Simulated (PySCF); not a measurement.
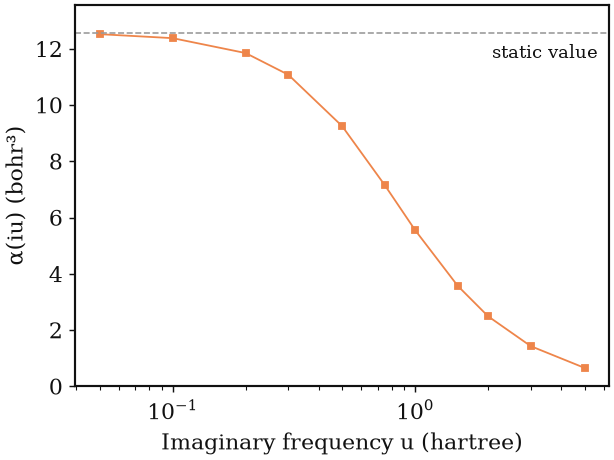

**Figure 1.** Dipole polarisability at imaginary frequency of Ra²⁺ ([Rn]). Coupled response at the PBEsol level; PySCF, ANO-RCC-VTZP, spin-free X2C-1e, unrestricted single determinants, no spin-orbit coupling. The static dipole polarisability is 12.6 bohr³; α(iu) falls to half of it near u = 0.88 hartree. The Casimir–Polder integral gives C₆ = 107 hartree bohr⁶ for two such species.

## Run report: Ra²⁺, atomic calculation

- system: Ra²⁺, configuration 1s2 2s2 2p6 3s2 3p6 3d10 4s2 4p6 4d10 4f14 5s2 5p6 5d10 6s2 6p6, multiplicity 1.
- method: unrestricted PBEsol, ANO-RCC-VTZP, spin-free X2C-1e, Gaussian nucleus (PySCF)

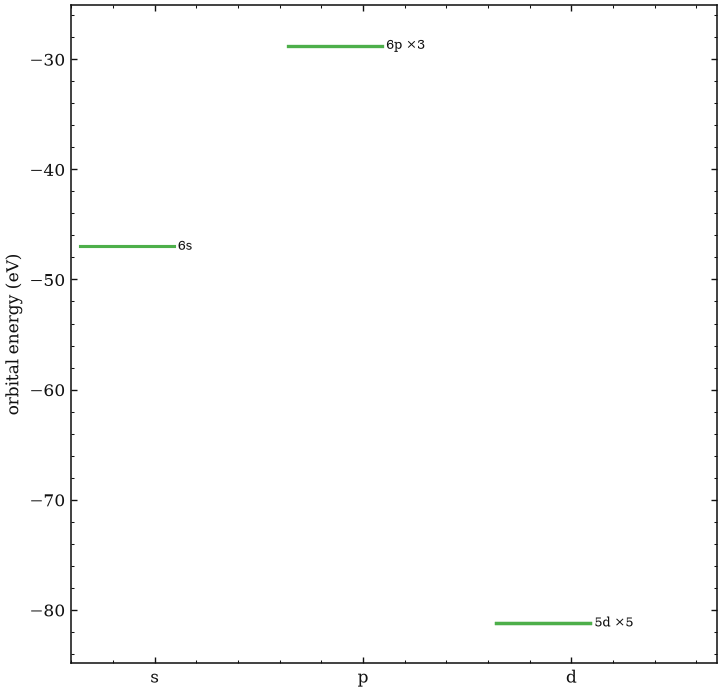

**Figure 2.** Orbital energies of the mean field, from the top down to −81.2 eV, by angular momentum; ×n counts the orbitals under one label. The highest filled orbital is 6p at −28.8 eV, the lowest empty one s at −12.4 eV.

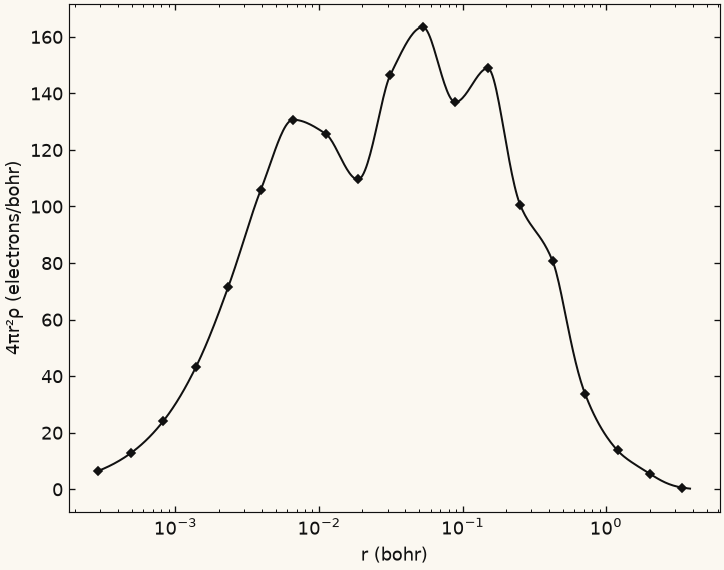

**Figure 3.** Spherically averaged radial density 4πr²ρ of the mean field; markers are the stored points, which are sparse, and the line is a monotone interpolation between them. The largest stored value is 163 electrons/bohr at r = 0.053 bohr. Root-mean-square radii of the shells: 4f 0.420, 5s 0.776, 5p 0.873, 5d 1.06, 6s 1.77, 6p 2.18 bohr.

These pictures come from the run below.

Input file:
```python
from pyscf import gto, scf, dft, mp, cc
import basis_set_exchange as bse
mol = gto.M(atom="Ra 0 0 0", charge=2, spin=0, symmetry="D2h",
            basis=gto.basis.parse(bse.get_basis("ANO-RCC-VTZP", elements=["Ra"], fmt="nwchem")),
            nucmod="G")
mf = dft.UKS(mol, xc="PBEsol").sfx2c1e()
mf.irrep_nelec = {'Ag': (12, 12), 'B1g': (3, 3), 'B2g': (3, 3), 'B3g': (3, 3), 'Au': (1, 1), 'B1u': (7, 7), 'B2u': (7, 7), 'B3u': (7, 7)}
mf.kernel()
```

The script is an equivalent of what the driver set up; the driver started from orbitals of its own, so the log can be shorter than this script's would be, and it computed the properties (radii, ⟨L²⟩, response) afterwards. It held the occupations shell by shell, which the script's counts by irreducible representation don't always enforce.

Output (extracts):
```
damping factor = 0
level_shift factor = 0
DIIS = <class 'pyscf.scf.diis.CDIIS'>
diis_start_cycle = 1
diis_space = 10
diis_damp = 0
SCF conv_tol = 1e-09
SCF conv_tol_grad = None
number electrons alpha = 43  beta = 43
XC functionals = PBEsol
    J. P. Perdew, A. Ruzsinszky, G. I. Csonka, O. A. Vydrov, G. E. Scuseria, L. A. Constantin, X. Zhou, and K. Burke.,  Phys. Rev. Lett. 100, 136406 (2008)
    J. P. Perdew, A. Ruzsinszky, G. I. Csonka, O. A. Vydrov, G. E. Scuseria, L. A. Constantin, X. Zhou, and K. Burke.,  Phys. Rev. Lett. 100, 136406 (2008)
cycle= 1 E= -24973.0397877173  delta_E= -0.00714  |g|= 0.0282  |ddm|= 0.0805
cycle= 2 E= -24973.0399594814  delta_E= -0.000172  |g|= 0.0203  |ddm|= 0.027
cycle= 3 E= -24973.0400772467  delta_E= -0.000118  |g|= 0.000559  |ddm|= 0.00946
cycle= 4 E= -24973.0400773904  delta_E= -1.44e-07  |g|= 1.7e-05  |ddm|= 0.000437
cycle= 5 E= -24973.0400773906  delta_E= -1.56e-10  |g|= 2.84e-07  |ddm|= 1.5e-05
converged SCF energy = -24973.0400773906  <S^2> = 7.1054274e-15  2S+1 = 1
```

Results in brief:

```
             quantity                      value
              outcome                  converged
         total energy        −24973.0401 hartree
static polarisability                 12.6 bohr³
  C₆ of the like pair          107 hartree bohr⁶
       SCF iterations                          5
             hardware  1 CPU thread, shared host
             CPU time     25 s (integrals apart)
```

Notes:

Radii and densities are those of the two-component orbitals, without the picture-change correction, so the innermost s shells come out slightly too small (about 1 % for 1s near Z = 40, more for heavier atoms). To bear in mind: basis without added diffuse functions.
